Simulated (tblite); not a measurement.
**C2H3BrF2 (SMILES FCC(F)Br) at GFN1-xTB**

Wanted: a geometry optimisation of C2H3BrF2. 

Program for the calculation: tblite 0.8.0.

20 further runs of the same task are left out: 20 set aside as unsound or not needed.

## 1. The molecule

C2H3BrF2 has 8 atoms, charge 0, and is taken as a singlet. SMILES: `FCC(F)Br`. The coordinates come from a PBE0-D4/def2-TZVP relaxation. This is one conformer, not always the lowest. The run starts from this shape.

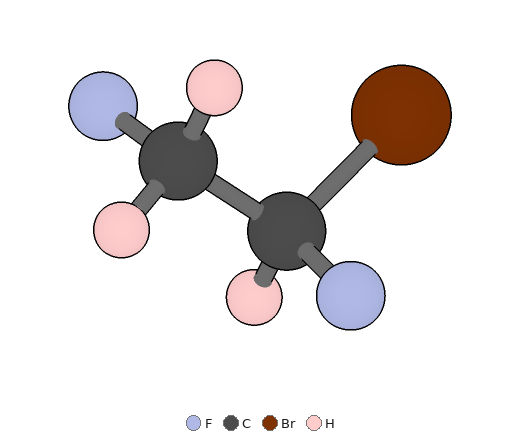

Viewed from a chosen angle; fluorine light blue, carbon dark grey, bromine brown, hydrogen pink.

## 2. A structure relaxation at GFN1-xTB

Contents of geom.xyz:

```xyz
8
start geometry
F     -1.194000     1.301500    -0.201100
C     -0.194300     0.635000     0.454800
C      0.118700    -0.655300    -0.264400
F      1.003200    -1.356600     0.489600
Br     0.879900    -0.321300    -2.014900
H     -0.536700     0.389000     1.465600
H      0.694500     1.268300     0.507800
H     -0.771300    -1.260600    -0.437500
```

Contents of run.py:

```python
"""GFN1-xTB geometry optimisation"""
import json
import numpy as np
from tblite.interface import Calculator
from tblite.interface import symbols_to_numbers
from scipy.optimize import minimize

symbols = list(map(str, np.loadtxt("geom.xyz", skiprows=2, usecols=0, dtype=str, ndmin=1)))
numbers = np.array(symbols_to_numbers(symbols))
positions = np.loadtxt("geom.xyz", skiprows=2, usecols=(1, 2, 3), ndmin=2) / 0.529177210903

calc = Calculator("GFN1-xTB", numbers, positions, charge=0, uhf=0)
calc.set("verbosity", 0)
calc.set("accuracy", 0.01)
last, frames, energies, grads = [None], [], [], []

def fun(x):
    calc.update(x.reshape(-1, 3))
    last[0] = calc.singlepoint(last[0])
    return float(last[0].get('energy')), last[0].get('gradient').ravel()

def show(x):
    e, g = fun(x)
    frames.append(x.reshape(-1, 3).tolist())
    energies.append(e)
    grads.append(g.reshape(-1, 3).tolist())
    print(f"{len(energies) - 1:4d} {e:16.9f} {np.abs(g).max():12.3e} {np.linalg.norm(g):12.3e}")

print("step      energy/Eh       max grad     grad norm")
show(positions.ravel())
opt = minimize(fun, positions.ravel(), jac=True, method="BFGS", callback=show, options={"gtol": 3e-05, "maxiter": 500})
print("converged:", opt.success, "-", opt.message)
fun(opt.x)
sp = last[0]
final = opt.x.reshape(-1, 3)
print("final geometry (angstrom)")
for s, p in zip(symbols, final * 0.529177210903):
    print(f"{s:<2} {p[0]:12.6f} {p[1]:12.6f} {p[2]:12.6f}")
print(f"Energy: {sp.get('energy') * 27.211386:.8f} eV")
eps = np.atleast_2d(sp.get("orbital-energies")) * 27.211386
occ = np.atleast_2d(sp.get("orbital-occupations"))
filled = occ.sum(axis=0) if eps.shape[0] == 1 else occ[0]
homo = np.nonzero(filled > 0.5)[0].max()
print(f"HOMO {eps[0, homo]:.4f} eV")
if homo + 1 < eps.shape[1]:
    print(f"LUMO {eps[0, homo + 1]:.4f} eV, gap {eps[0, homo + 1] - eps[0, homo]:.4f} eV")
mu = sp.get("dipole") * 2.541746
print(f"|mu|: {np.linalg.norm(mu):.4f} D, components " + " ".join(f"{c:.4f}" for c in mu))
q = sp.get("charges")
print("Charges:", " ".join(f"{s}{i + 1}={c:+.4f}" for i, (s, c) in enumerate(zip(symbols, q))))
out = {k: np.asarray(sp.get(k)).tolist() for k in ("energy", "gradient", "charges", "dipole", "orbital-energies", "orbital-occupations")}
out.update(symbols=symbols, positions=(positions * 0.529177210903).tolist(), final=final.tolist(), frames=frames, step_energies=energies, grads=grads, success=bool(opt.success))
json.dump(out, open("results.json", "w"))
```

Command:

```sh
$ python run.py
```

The program printed:

```text
step      energy/Eh       max grad     grad norm
   0    -20.006147934    5.898e-03    1.576e-02
   1    -20.006365665    4.121e-03    1.230e-02
   2    -20.006691541    2.565e-03    7.545e-03
   3    -20.006836999    1.826e-03    4.909e-03
   4    -20.006856807    1.481e-03    3.174e-03
   5    -20.006871771    1.289e-03    2.374e-03
   6    -20.006880619    1.310e-03    2.642e-03
   7    -20.006893871    1.105e-03    2.632e-03
   8    -20.006903556    6.458e-04    1.790e-03
   9    -20.006906659    4.561e-04    1.042e-03
  10    -20.006908219    3.360e-04    8.540e-04
  11    -20.006909405    3.432e-04    9.220e-04
  12    -20.006911057    4.901e-04    1.007e-03
  13    -20.006912822    4.719e-04    1.015e-03
  14    -20.006914620    4.554e-04    9.651e-04
  15    -20.006916106    4.385e-04    8.680e-04
  16    -20.006917221    3.478e-04    7.339e-04
  17    -20.006918028    2.918e-04    6.255e-04
  18    -20.006918672    2.402e-04    5.741e-04
  19    -20.006919215    2.175e-04    5.329e-04
  20    -20.006919644    1.914e-04    4.614e-04
  21    -20.006919966    1.828e-04    3.994e-04
  22    -20.006920238    1.979e-04    3.951e-04
  23    -20.006920533    2.058e-04    4.445e-04
  24    -20.006920927    2.054e-04    5.296e-04
  25    -20.006921506    3.242e-04    6.382e-04
  26    -20.006922335    3.628e-04    7.481e-04
  27    -20.006923408    5.187e-04    8.340e-04
  28    -20.006924702    5.806e-04    9.099e-04
  29    -20.006926314    4.537e-04    1.022e-03
  30    -20.006928435    5.978e-04    1.166e-03
  31    -20.006930971    6.877e-04    1.210e-03
  32    -20.006933223    4.798e-04    1.018e-03
  33    -20.006934641    3.359e-04    7.717e-04
  34    -20.006935567    3.950e-04    7.118e-04
  35    -20.006936556    4.378e-04    7.753e-04
  36    -20.006937661    3.490e-04    7.702e-04
  37    -20.006938470    3.126e-04    5.684e-04
  38    -20.006938868    1.789e-04    4.028e-04
  39    -20.006939136    2.059e-04    4.122e-04
  40    -20.006939518    2.134e-04    5.244e-04
  41    -20.006940054    3.242e-04    5.967e-04
  42    -20.006940527    2.687e-04    4.568e-04
  43    -20.006940743    1.094e-04    2.428e-04
  44    -20.006940820    9.567e-05    1.880e-04
  45    -20.006940883    9.146e-05    2.050e-04
  46    -20.006940965    1.301e-04    2.108e-04
  47    -20.006941025    9.344e-05    1.413e-04
  48    -20.006941046    2.945e-05    5.671e-05
converged: True - Optimization terminated successfully.
final geometry (angstrom)
F     -1.218461     1.257538    -0.166387
C     -0.183866     0.631842     0.463200
C      0.113131    -0.657102    -0.280083
F      0.959835    -1.387747     0.478526
Br     0.947091    -0.315988    -2.008430
H     -0.499582     0.408937     1.489099
H      0.674271     1.310110     0.463076
H     -0.792418    -1.247590    -0.439101
Energy: -544.41659548 eV
HOMO -12.3389 eV
LUMO -7.2395 eV, gap 5.0994 eV
|mu|: 1.4853 D, components -0.3822 -0.1487 1.4276
Charges: F1=-0.2781 C2=+0.1922 C3=+0.2692 F4=-0.2672 Br5=-0.0633 H6=+0.0513 H7=+0.0467 H8=+0.0491
```

Wall time 0.87 s (1 thread of Intel Xeon at 2.70GHz, shared host).

The path in brief:

| step | energy from the first frame kept (eV) | largest force (eV/Å) |
| --- | --- | --- |
| 0 | 0.0000 | 0.4006 |
| 2 | -0.0148 | 0.1852 |
| 4 | -0.0193 | 0.0995 |
| 6 | -0.0199 | 0.0734 |
| 8 | -0.0206 | 0.0482 |
| 10 | -0.0207 | 0.0231 |
| 12 | -0.0208 | 0.0257 |
| 14 | -0.0209 | 0.0256 |
| 16 | -0.0209 | 0.0179 |
| 18 | -0.0210 | 0.0156 |
| 20 | -0.0210 | 0.0133 |
| 22 | -0.0210 | 0.0117 |
| 24 | -0.0210 | 0.0136 |
| 26 | -0.0211 | 0.0261 |
| 28 | -0.0211 | 0.0304 |
| 30 | -0.0212 | 0.0336 |
| 32 | -0.0214 | 0.0366 |
| 34 | -0.0214 | 0.0229 |
| 36 | -0.0215 | 0.0258 |
| 38 | -0.0215 | 0.0117 |
| 40 | -0.0215 | 0.0156 |
| 42 | -0.0216 | 0.0170 |
| 44 | -0.0216 | 0.0063 |
| 46 | -0.0216 | 0.0073 |
| 48 | -0.0216 | 0.0016 |

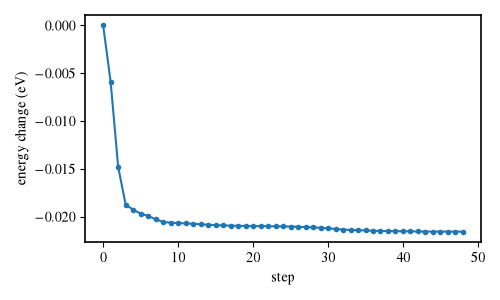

Energy along the run.

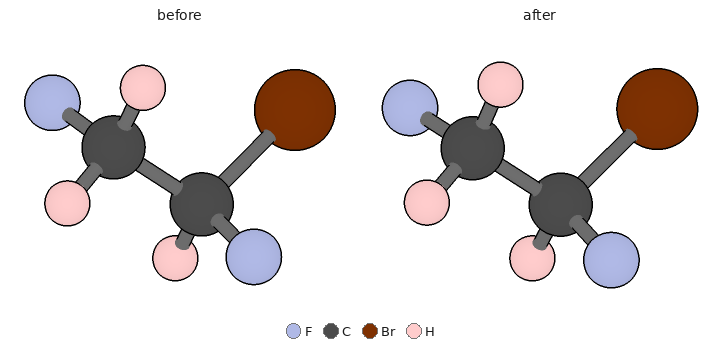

Before and after, at one scale.

After the run. Bond lengths: F1–C2 1.363 Å, C2–C3 1.517 Å, C3–F4 1.351 Å, C3–Br5 1.949 Å, C2–H6 1.096 Å, C2–H7 1.094 Å, C3–H8 1.093 Å. Some angles: F1–C2–C3 108.2°, C2–C3–F4 107.9°, C2–C3–Br5 111.7°, F4–C3–Br5 108.9°, F1–C2–H6 107.9°, F1–C2–H7 108.1°, C3–C2–H6 110.0°, C3–C2–H7 111.9°, C2–C3–H8 111.6°, F4–C3–H8 108.0°.

## 3. Summary of results

At GFN1-xTB:

| quantity | value |
| --- | --- |
| total energy at the end | -20.00694 Eh |
| dipole moment | 1.49 D |
| HOMO energy | -12.34 eV |
| LUMO energy | -7.24 eV |
| HOMO–LUMO gap | 5.10 eV |

In words: At the final geometry: Bond lengths: F1–C2 1.363 Å, C2–C3 1.517 Å, C3–F4 1.351 Å, C3–Br5 1.949 Å, C2–H6 1.096 Å, C2–H7 1.094 Å, C3–H8 1.093 Å. Some angles: F1–C2–C3 108.2°, C2–C3–F4 107.9°, C2–C3–Br5 111.7°, F4–C3–Br5 108.9°, F1–C2–H6 107.9°, F1–C2–H7 108.1°, C3–C2–H6 110.0°, C3–C2–H7 111.9°, C2–C3–H8 111.6°, F4–C3–H8 108.0°. The optimisation took 48 steps and changed the energy by -0.022 eV.
